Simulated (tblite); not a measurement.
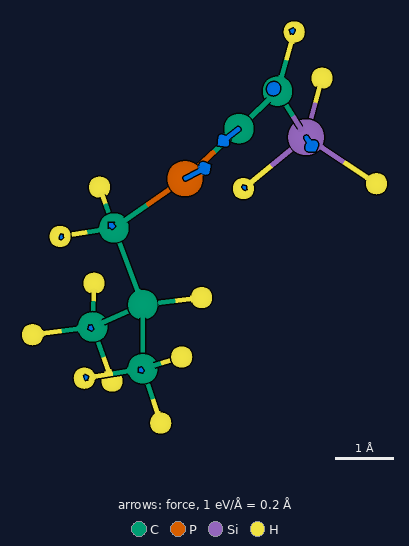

Starting geometry of C₆H₁₃PSi with the computed forces as blue arrows. A ball-and-stick model, seen from a free direction.

All numbers below come from GFN2-xTB geometry optimisation, gas phase in tblite. 

What follows when this structure is relaxed?

Answer. It isn't relaxed: the largest force vector, on the P atom, is 4.26 eV/Å. The final displacements have little in common with the starting forces (cosine between the two patterns 0.06). The atom that moves furthest after the best rigid fit is an H atom (2.17 Å). Largest moves by element: H 2.17 Å, C 0.89 Å, Si 0.74 Å, P 0.29 Å. Near-neighbour distances that change, for instance: C–P 1.832 → 1.641 Å, C–Si 1.805 → 1.892 Å, H–Si 1.495 → 1.467 Å, C–H 1.106 → 1.089 Å. Bond angles that change, for instance: P–C–C 178.2° → 173.3°, C–Si–H 110.5° → 107.4°, C–C–Si 121.0° → 123.8°. Among other motions, groups turn about C–Si by about 85°, C–P by about 25°. Over 204 geometry steps the energy falls by 108.9 kJ/mol. Cost: 1.5 s on 1 thread of Arm Neoverse V2 (shared host).
